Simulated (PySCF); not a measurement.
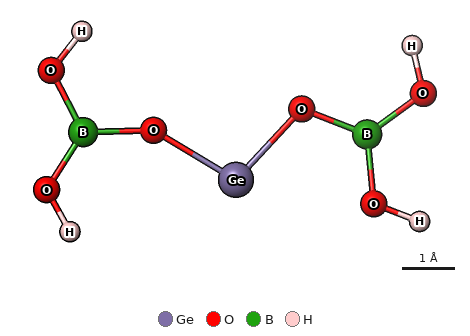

Figure 1. The starting structure (ball-and-stick view, seen on its broad side). Sticks mark near contacts. Bond lengths as drawn: B–O 1.33 to 1.36 Å, Ge–O 1.86 to 1.90 Å and H–O 0.93 to 0.96 Å.

# Geometry relaxation, with input and output: GeB₂H₄O₆

GeB₂H₄O₆, multiplicity 3, SMILES OB(O)[O][Ge][O]B(O)O, computed with PBE0-D3(BJ)/def2-SVP geometry optimisation, gas phase (PySCF 2.14.0).

Log:
```
step   0  E = -2579.27815744  max force = 0.039787
step   1  E = -2579.28649242  max force = 0.009759
step   2  E = -2579.28713817  max force = 0.002757
step   3  E = -2579.28743897  max force = 0.003214
step   4  E = -2579.28784850  max force = 0.005457
step   5  E = -2579.28914190  max force = 0.012561
step   6  E = -2579.28869663  max force = 0.015038
step   7  E = -2579.29033462  max force = 0.007928
step   8  E = -2579.29098374  max force = 0.003282
step   9  E = -2579.29144146  max force = 0.002998
step  10  E = -2579.29188741  max force = 0.002674
step  11  E = -2579.29215788  max force = 0.001849
step  12  E = -2579.29223179  max force = 0.000840
step  13  E = -2579.29227957  max force = 0.000444
step  14  E = -2579.29229340  max force = 0.000189
optimisation converged
```

Trajectory as extended XYZ (Å, eV, eV/Å), 15 frames, from step=0 to step=14:
```
13
Properties=species:S:1:pos:R:3:forces:R:3 step=0 energy=-70185.73359
Ge    0.2289   -0.7951   -0.2145   -0.6798   1.3945   0.3873
O    -1.5188   -0.1977   -0.0002    1.8300  -0.0441  -0.0307
B    -2.8478   -0.4849   -0.0858    1.0073   0.6244   0.2581
O    -3.3302   -1.6580   -0.4717   -2.0459  -0.1759  -0.0527
O    -3.6812    0.5131    0.2649   -0.8836   0.4699   0.1617
O     1.2190    0.7696    0.1899   -0.7478  -0.9086  -0.2420
B     2.5545    0.5460    0.1025   -0.1659   0.3512   0.1224
O     2.9359   -0.7089   -0.2618   -0.3869  -0.4231  -0.1003
O     3.4722    1.5108    0.3665    0.2229   0.1802  -0.0066
H    -2.7325   -2.3341   -0.7043    1.1132  -0.9412  -0.3385
H    -3.2448    1.3226    0.5527    0.0898  -0.2854  -0.1155
H     3.8702   -0.8679   -0.3125    0.6957  -0.0473  -0.0250
H     3.0847    2.3671    0.5817   -0.0489  -0.1944  -0.0182
13
Properties=species:S:1:pos:R:3:forces:R:3 step=1 energy=-70185.96040
Ge    0.1345   -0.6972   -0.1816    0.1411  -0.1299  -0.0425
O    -1.5042   -0.0604    0.0477   -0.5019   0.2024   0.0781
B    -2.8309   -0.4203   -0.0629    0.2744   0.0264   0.0364
O    -3.2636   -1.6385   -0.4713   -0.2598  -0.0905  -0.0346
O    -3.7714    0.5039    0.2650   -0.1213  -0.0997  -0.0348
O     1.2202    0.7021    0.1729    0.1869  -0.0367  -0.0309
B     2.5637    0.4713    0.0801    0.0808   0.0329   0.0238
O     2.9758   -0.7817   -0.2821   -0.0865  -0.0423   0.0076
O     3.4693    1.4517    0.3420    0.0679   0.0056  -0.0416
H    -2.5809   -2.2706   -0.6943    0.1267   0.0171  -0.0075
H    -3.3821    1.3297    0.5597    0.0975   0.0578   0.0082
H     3.9287   -0.8986   -0.3249    0.0336   0.0831   0.0161
H     3.0514    2.2912    0.5569   -0.0396  -0.0263   0.0217
13
Properties=species:S:1:pos:R:3:forces:R:3 step=2 energy=-70185.97797
Ge    0.1177   -0.6772   -0.1519   -0.0400   0.0757   0.0254
O    -1.5405   -0.0362    0.0726   -0.0222   0.0830   0.0524
B    -2.8563   -0.4222   -0.0574    0.1051  -0.0076  -0.0425
O    -3.2726   -1.6399   -0.4902   -0.0609  -0.0756  -0.0107
O    -3.8150    0.4846    0.2650   -0.0650   0.0215   0.0220
O     1.2474    0.7041    0.1773   -0.0022  -0.1418  -0.0457
B     2.5893    0.4622    0.0778    0.0560  -0.0174  -0.0167
O     3.0017   -0.7938   -0.2693   -0.0807  -0.0305   0.0074
O     3.4994    1.4446    0.3151    0.0255   0.0313  -0.0058
H    -2.5660   -2.2462   -0.7163    0.0503  -0.0011  -0.0101
H    -3.4289    1.3118    0.5654    0.0230   0.0133   0.0014
H     3.9572   -0.8897   -0.3166    0.0239   0.0411   0.0078
H     3.0770    2.2803    0.5358   -0.0127   0.0082   0.0150
13
Properties=species:S:1:pos:R:3:forces:R:3 step=3 energy=-70185.98616
Ge    0.0900   -0.6502   -0.1015   -0.0780   0.0481   0.0323
O    -1.5692    0.0071    0.1127    0.1505   0.1653   0.0776
B    -2.8702   -0.4086   -0.0539    0.0094  -0.1327  -0.0601
O    -3.2276   -1.6323   -0.5286   -0.0280  -0.0110   0.0070
O    -3.8654    0.4573    0.2758    0.0485   0.0116  -0.0005
O     1.2622    0.7035    0.1746   -0.0639  -0.0656  -0.0347
B     2.6009    0.4451    0.0689   -0.0002  -0.0113   0.0011
O     2.9979   -0.8242   -0.2405    0.0149   0.0118  -0.0038
O     3.5203    1.4289    0.2677   -0.0248   0.0039   0.0052
H    -2.4807   -2.1889   -0.7589   -0.0287   0.0074  -0.0147
H    -3.5034    1.2871    0.6017   -0.0220  -0.0152  -0.0027
H     3.9546   -0.9105   -0.2931    0.0131  -0.0183  -0.0038
H     3.1009    2.2682    0.4826    0.0092   0.0061  -0.0028
13
Properties=species:S:1:pos:R:3:forces:R:3 step=4 energy=-70185.99730
Ge    0.0520   -0.6266    0.0241   -0.0734  -0.1021   0.0429
O    -1.5995    0.0645    0.2066    0.2192   0.0476   0.0441
B    -2.8719   -0.3930   -0.0482   -0.2806  -0.1098  -0.0799
O    -3.1824   -1.5900   -0.6239    0.2232   0.1267   0.0802
O    -3.9087    0.4152    0.3026    0.0775   0.0597   0.0086
O     1.2757    0.6906    0.1683   -0.0534   0.0082  -0.0380
B     2.6111    0.4137    0.0557    0.0067   0.0410   0.0072
O     3.0107   -0.8722   -0.1631    0.0470   0.0652  -0.0155
O     3.5296    1.4140    0.1622   -0.0444   0.0027   0.0340
H    -2.4034   -2.0881   -0.8853   -0.0627  -0.0266  -0.0499
H    -3.5795    1.2299    0.6968   -0.0612  -0.0417  -0.0059
H     3.9696   -0.9366   -0.2275   -0.0272  -0.0645  -0.0030
H     3.1070    2.2611    0.3392    0.0295  -0.0064  -0.0250
13
Properties=species:S:1:pos:R:3:forces:R:3 step=5 energy=-70186.03250
Ge   -0.0323   -0.5772    0.3477   -0.0994  -0.2936   0.1432
O    -1.6638    0.1814    0.4551    0.3454  -0.0685   0.0170
B    -2.8425   -0.3408   -0.0317   -0.6459  -0.1861  -0.3255
O    -2.9660   -1.4295   -0.8528    0.2858   0.3646   0.3229
O    -3.9926    0.2935    0.3282    0.1424   0.0817   0.0462
O     1.2676    0.6407    0.1763    0.0386   0.1650  -0.0858
B     2.5960    0.3352    0.0338   -0.0318   0.1284  -0.0185
O     3.0027   -0.9644    0.0166    0.1295   0.1301  -0.0502
O     3.5020    1.3468   -0.0934   -0.0649  -0.0333   0.0635
H    -2.1071   -1.7466   -1.1515    0.0231  -0.0568  -0.0761
H    -3.7875    1.0432    0.8985   -0.0866  -0.0716  -0.0175
H     3.9596   -1.0067   -0.1004   -0.0851  -0.1325   0.0272
H     3.0741    2.2070   -0.0190    0.0489  -0.0274  -0.0464
13
Properties=species:S:1:pos:R:3:forces:R:3 step=6 energy=-70186.02038
Ge   -0.1182   -0.5311    0.6639    0.0377  -0.3679   0.2820
O    -1.7282    0.2730    0.7310    0.3399  -0.1913  -0.0881
B    -2.7597   -0.2700   -0.0138   -0.7733  -0.1093  -0.5478
O    -2.6247   -1.1656   -1.0429    0.0095   0.4469   0.4630
O    -4.0221    0.1425    0.2890    0.1436   0.0300   0.0572
O     1.2081    0.5629    0.2105    0.2671   0.3157  -0.1082
B     2.5283    0.2442    0.0125   -0.1001   0.1814  -0.0358
O     2.9621   -1.0373    0.1519    0.1804   0.1304  -0.0894
O     3.3960    1.2395   -0.3333   -0.0483  -0.0558   0.0771
H    -1.6998   -1.2594   -1.3032    0.0992  -0.1305  -0.0057
H    -3.9959    0.7657    1.0236   -0.0629  -0.0676  -0.0246
H     3.9094   -1.0780   -0.0338   -0.1344  -0.1385   0.0653
H     2.9549    2.0962   -0.3479    0.0414  -0.0434  -0.0451
13
Properties=species:S:1:pos:R:3:forces:R:3 step=7 energy=-70186.06495
Ge   -0.0639   -0.6346    0.5496    0.2840  -0.1840   0.1255
O    -1.6455    0.1900    0.6320   -0.4077  -0.1010  -0.0073
B    -2.7766   -0.2901   -0.0243    0.0390   0.1267  -0.1546
O    -2.7443   -1.2598   -0.9760   -0.2993   0.0399   0.0562
O    -3.9804    0.2596    0.2862    0.0500  -0.1534  -0.1180
O     1.2056    0.5820    0.2182    0.2148   0.2334  -0.0875
B     2.5361    0.3106    0.0265   -0.0860  -0.0476  -0.0317
O     2.9500   -0.9875    0.0598    0.0850  -0.0117   0.0070
O     3.4151    1.3259   -0.2019    0.0271  -0.1069   0.0150
H    -1.8614   -1.5253   -1.2529    0.1529   0.0590   0.0739
H    -3.9083    0.9191    0.9789    0.0670   0.0691   0.1030
H     3.8968   -1.0947   -0.0837   -0.0853   0.0735   0.0073
H     2.9872    2.1872   -0.2051   -0.0416   0.0028   0.0112
13
Properties=species:S:1:pos:R:3:forces:R:3 step=8 energy=-70186.08262
Ge   -0.0337   -0.6368    0.5533   -0.0774  -0.0540   0.0572
O    -1.6548    0.1456    0.6123    0.0498  -0.1688  -0.0530
B    -2.7955   -0.3002   -0.0443   -0.1628  -0.0287  -0.0205
O    -2.8277   -1.2654   -1.0005    0.0831   0.0994   0.0658
O    -3.9774    0.2692    0.3077   -0.0048   0.0673  -0.0024
O     1.2229    0.5976    0.2067    0.0349   0.1003  -0.0688
B     2.5509    0.3161    0.0261   -0.0160   0.0300   0.0235
O     2.9803   -0.9743    0.0968   -0.0080  -0.0038  -0.0192
O     3.4283    1.3284   -0.2169    0.0261  -0.0002   0.0033
H    -1.9496   -1.5527   -1.2741    0.0693  -0.0035   0.0146
H    -3.8541    0.9170    1.0081   -0.0004  -0.0111   0.0068
H     3.9291   -1.0481   -0.0466    0.0026  -0.0172   0.0063
H     2.9916    2.1862   -0.2213    0.0036  -0.0097  -0.0134
13
Properties=species:S:1:pos:R:3:forces:R:3 step=9 energy=-70186.09507
Ge   -0.0365   -0.6541    0.6234   -0.0654  -0.0042   0.0357
O    -1.6655    0.1108    0.6845    0.0588  -0.1542   0.0158
B    -2.7787   -0.2908   -0.0448   -0.0850   0.0370  -0.0842
O    -2.7572   -1.1924   -1.0591    0.0306   0.0446   0.0511
O    -3.9714    0.2713    0.2790   -0.0154   0.0442   0.0380
O     1.2034    0.5872    0.2284    0.0105   0.0560  -0.0386
B     2.5281    0.3054    0.0273    0.0012   0.0248  -0.0155
O     2.9634   -0.9825    0.1085   -0.0304  -0.0097   0.0070
O     3.3980    1.3139   -0.2545    0.0230   0.0193   0.0013
H    -1.8620   -1.4719   -1.2827    0.0586  -0.0212   0.0019
H    -3.8777    0.8715    1.0253   -0.0064  -0.0122  -0.0109
H     3.9091   -1.0555   -0.0530    0.0121  -0.0173   0.0033
H     2.9574    2.1696   -0.2750    0.0078  -0.0072  -0.0049
13
Properties=species:S:1:pos:R:3:forces:R:3 step=10 energy=-70186.10721
Ge   -0.0307   -0.7586    0.8535    0.0264   0.0879  -0.1073
O    -1.7084   -0.1239    0.9379   -0.0004  -0.0396   0.0754
B    -2.6731   -0.2332   -0.0635    0.0835   0.1083   0.1255
O    -2.4415   -0.7905   -1.2726    0.0650  -0.0865  -0.0727
O    -3.9003    0.2779    0.2056   -0.0659  -0.0096   0.0231
O     1.1002    0.5352    0.2813   -0.0778   0.0961   0.0126
B     2.4188    0.2789    0.0184   -0.0969  -0.0342   0.0511
O     2.8710   -0.9933    0.2021    0.1375  -0.0121  -0.0113
O     3.2511    1.2674   -0.4123   -0.0585  -0.0711  -0.0052
H    -1.5295   -1.1084   -1.3347   -0.0572  -0.0241  -0.0690
H    -3.9421    0.6081    1.1089    0.0037   0.0157  -0.0391
H     3.8071   -1.0817   -0.0006    0.0347  -0.0391  -0.0032
H     2.7876    2.1045   -0.5167    0.0059   0.0083   0.0199
13
Properties=species:S:1:pos:R:3:forces:R:3 step=11 energy=-70186.11457
Ge   -0.0285   -0.7409    0.7642   -0.0178   0.0432  -0.0303
O    -1.6915   -0.0731    0.8742   -0.0084  -0.0153   0.0951
B    -2.7118   -0.2500   -0.0572    0.0733  -0.0019  -0.0019
O    -2.5581   -0.9274   -1.2194   -0.0335  -0.0227  -0.0385
O    -3.9191    0.3013    0.2281    0.0078  -0.0084  -0.0072
O     1.1289    0.5532    0.2612   -0.0013  -0.0732   0.0056
B     2.4506    0.2850    0.0240    0.0860   0.0068  -0.0058
O     2.9204   -0.9865    0.1748   -0.0915   0.0006   0.0250
O     3.2900    1.2851   -0.3597    0.0108   0.0379  -0.0249
H    -1.6562   -1.2596   -1.3236   -0.0215   0.0030  -0.0106
H    -3.9064    0.7269    1.0909    0.0005   0.0098  -0.0111
H     3.8610   -1.0593   -0.0145   -0.0104   0.0149  -0.0021
H     2.8310    2.1277   -0.4356    0.0061   0.0054   0.0070
13
Properties=species:S:1:pos:R:3:forces:R:3 step=12 energy=-70186.11658
Ge   -0.0205   -0.7404    0.7340    0.0200   0.0191  -0.0151
O    -1.6846   -0.0805    0.8658   -0.0095  -0.0332   0.0432
B    -2.7152   -0.2628   -0.0526    0.0181   0.0309  -0.0425
O    -2.5912   -0.9556   -1.2105    0.0045  -0.0162   0.0177
O    -3.9126    0.3073    0.2378   -0.0053  -0.0022   0.0090
O     1.1346    0.5631    0.2515   -0.0210   0.0386  -0.0106
B     2.4588    0.2994    0.0243   -0.0321  -0.0157  -0.0034
O     2.9075   -0.9790    0.1762    0.0381  -0.0030  -0.0025
O     3.3072    1.2958   -0.3505   -0.0133  -0.0129   0.0099
H    -1.6959   -1.2976   -1.3330   -0.0063   0.0044  -0.0015
H    -3.8822    0.7533    1.0897   -0.0039   0.0038  -0.0064
H     3.8486   -1.0634   -0.0056    0.0089  -0.0135   0.0012
H     2.8558    2.1431   -0.4199    0.0018   0.0000   0.0010
13
Properties=species:S:1:pos:R:3:forces:R:3 step=13 energy=-70186.11788
Ge   -0.0173   -0.7592    0.7400    0.0147   0.0030  -0.0114
O    -1.6875   -0.1201    0.8907   -0.0191  -0.0041   0.0228
B    -2.7038   -0.2581   -0.0517    0.0143   0.0113  -0.0138
O    -2.5697   -0.9209   -1.2256    0.0048  -0.0128   0.0065
O    -3.8980    0.3209    0.2346    0.0022  -0.0003   0.0015
O     1.1212    0.5561    0.2479   -0.0113   0.0135  -0.0078
B     2.4465    0.2972    0.0215   -0.0064  -0.0066   0.0058
O     2.9044   -0.9772    0.1833    0.0128   0.0002  -0.0042
O     3.2894    1.2955   -0.3600   -0.0057  -0.0066   0.0037
H    -1.6795   -1.2792   -1.3389   -0.0061   0.0046  -0.0019
H    -3.8754    0.7463    1.0972   -0.0019   0.0023  -0.0021
H     3.8460   -1.0588    0.0028    0.0016  -0.0041   0.0007
H     2.8341    2.1401   -0.4343    0.0001  -0.0004   0.0002
13
Properties=species:S:1:pos:R:3:forces:R:3 step=14 energy=-70186.11825
Ge   -0.0169   -0.7672    0.7396    0.0087  -0.0075   0.0012
O    -1.6893   -0.1366    0.9031   -0.0097   0.0078   0.0032
B    -2.6976   -0.2560   -0.0507    0.0016  -0.0081  -0.0007
O    -2.5605   -0.9144   -1.2267   -0.0042  -0.0005   0.0010
O    -3.8887    0.3328    0.2285    0.0036   0.0040  -0.0035
O     1.1145    0.5535    0.2461   -0.0019   0.0057  -0.0030
B     2.4405    0.2962    0.0202    0.0003  -0.0031  -0.0017
O     2.9001   -0.9783    0.1774    0.0009  -0.0005  -0.0005
O     3.2826    1.2965   -0.3572    0.0015  -0.0012   0.0028
H    -1.6734   -1.2816   -1.3353    0.0011   0.0020   0.0006
H    -3.8698    0.7556    1.0924    0.0002  -0.0001   0.0006
H     3.8419   -1.0593   -0.0025   -0.0012   0.0010   0.0008
H     2.8269    2.1413   -0.4275   -0.0010   0.0003  -0.0007
```

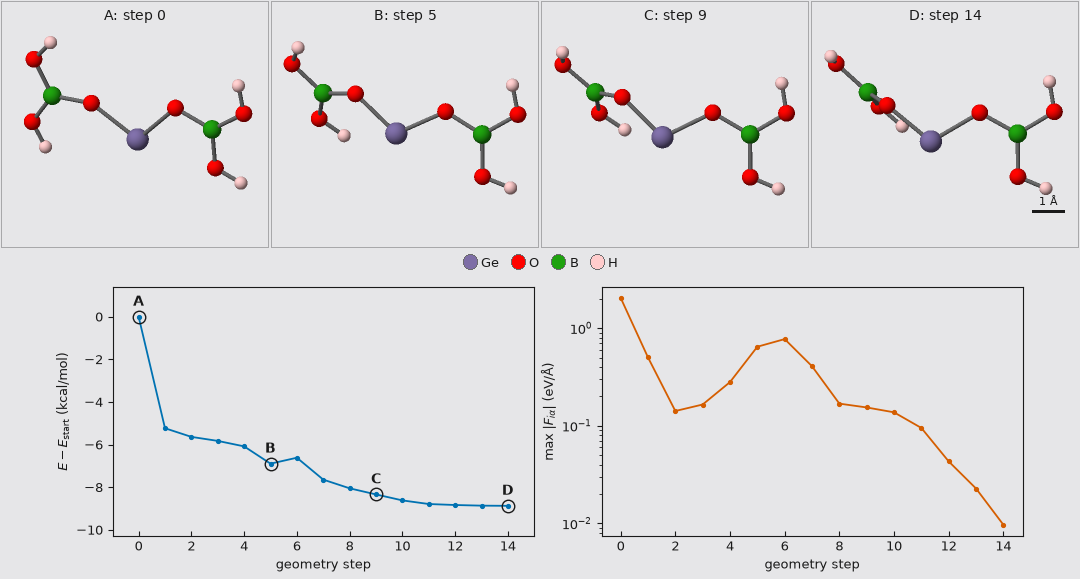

Figure 2. Frames of the relaxation (ball-and-stick view, seen at a tilt) above the curves, on which the letters mark them (steps are counted from 0).

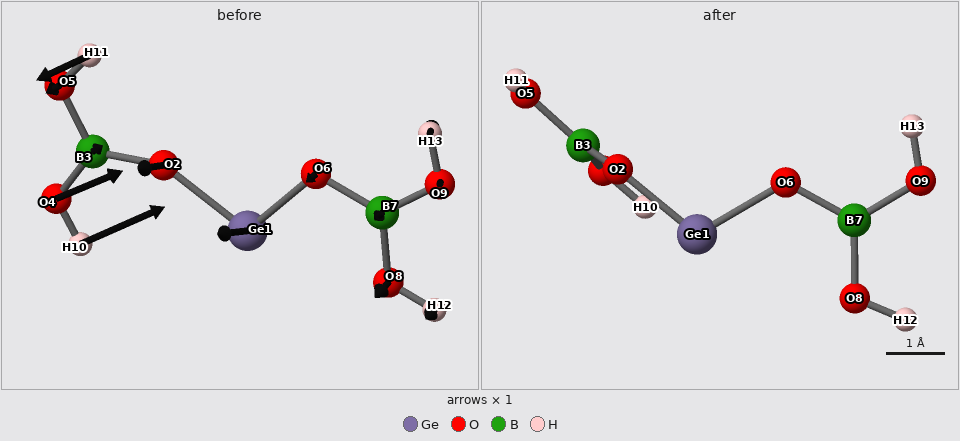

Figure 3. Before (left) and after (right) the relaxation, at one scale (ball-and-stick view, seen at a tilt). The black arrows give the displacements, at true length. Over 14 geometry steps the energy falls by 8.87 kcal/mol. The largest force component goes from 2 to 0.0097 eV/Å. The atom that moves furthest after the best rigid fit is H10 (1.62 Å). Largest moves by element: H 1.62 Å, O 1.30 Å, Ge 0.98 Å, B 0.25 Å. Among the contacts that change: Ge1–O6 1.895 → 1.808 Å, Ge1–O2 1.859 → 1.795 Å, O4–H10 0.932 → 0.966 Å, O2–B3 1.362 → 1.393 Å. Among the angles that change: Ge1–O2–B3 147.3° → 125.6°, Ge1–O6–B7 111.4° → 120.9°, O2–Ge1–O6 101.6° → 110.6°. (Atoms are counted from 1 in the order of the input.)

This output came from the following input.

Input file:
```
{"job": {"xc": "PBE0", "basis": "def2-SVP", "d3": "d3bj", "grid": 2, "kind": "geom", "shake": 0.01}, "charge": 0, "multiplicity": 3}
Ge     0.228941    -0.795059    -0.214509
O     -1.518756    -0.197688    -0.000240
B     -2.847798    -0.484868    -0.085761
O     -3.330190    -1.657981    -0.471728
O     -3.681199     0.513131     0.264939
O      1.218988     0.769584     0.189873
B      2.554537     0.546012     0.102458
O      2.935918    -0.708944    -0.261824
O      3.472188     1.510759     0.366517
H     -2.732502    -2.334108    -0.704252
H     -3.244815     1.322638     0.552698
H      3.870203    -0.867942    -0.312479
H      3.084694     2.367094     0.581712
```

The first line tells a small driver script what to run in PySCF; the rest is the geometry in Å.

Run as:
```bash
OMP_NUM_THREADS=1 python <driver script> task.json out
```

Key numbers:

- outcome: converged
- total energy: −2579.292293 hartree
- ⟨S²⟩: 2.004
- dipole moment: 3.33 D
- point group: C1
- hardware: 1 CPU thread, shared host
- wall time: 4.9 min
- peak memory: 0.83 GiB

Hardware used: one thread of Intel Xeon 6975P-C. The machine was shared with other jobs.
